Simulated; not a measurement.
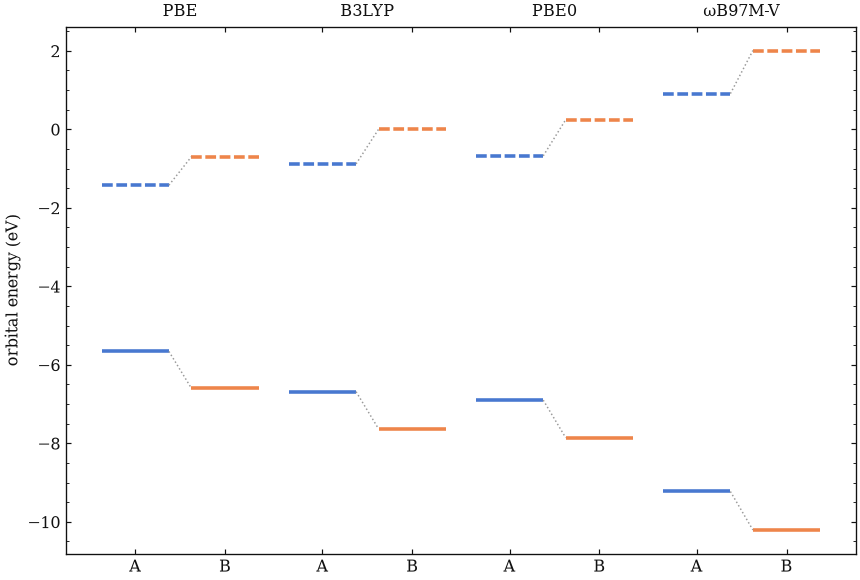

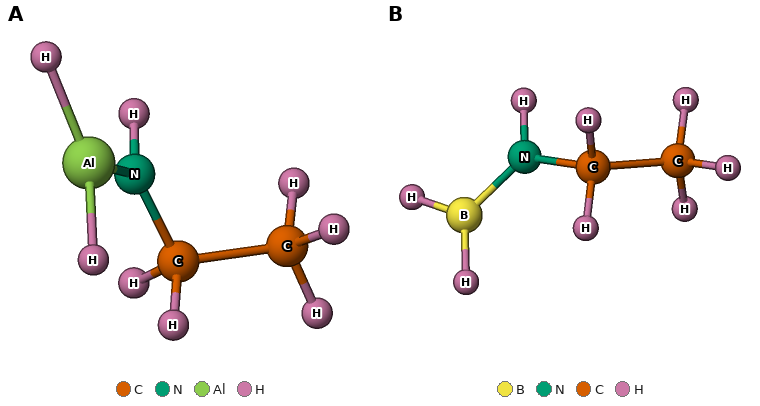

One change: A, C₂H₈AlN (SMILES CC[NH][AlH2]), becomes B, C₂H₈BN (SMILES BNCC). AlH₂ on N is replaced by BH₂. HOMO (solid) and LUMO (dashed) computed in def2-TZVPP at PBE0-D4/def2-TZVP geometries, both minima by their frequencies, gas phase. Empty levels above zero depend strongly on the basis.

What does the change do to HOMO and LUMO?

Answer. PBE: the HOMO falls by 0.94 eV, the LUMO rises by 0.73 eV, and the separation goes from 4.23 to 5.90 eV. B3LYP: the HOMO falls by 0.95 eV, the LUMO rises by 0.88 eV, and the separation goes from 5.80 to 7.63 eV. PBE0: the HOMO falls by 0.96 eV, the LUMO rises by 0.92 eV, and the separation goes from 6.22 to 8.10 eV. ωB97M-V: the HOMO falls by 0.98 eV, the LUMO rises by 1.10 eV, and the separation goes from 10.14 to 12.21 eV.

Do the functionals agree on the effect?

Answer. They agree on the direction for both levels; the HOMO shift lies between −0.98 and −0.94 eV and the LUMO shift between 0.73 and 1.10 eV, while the separations themselves differ by up to 6.3 eV between functionals.

Caveats: one conformer of each flexible molecule.
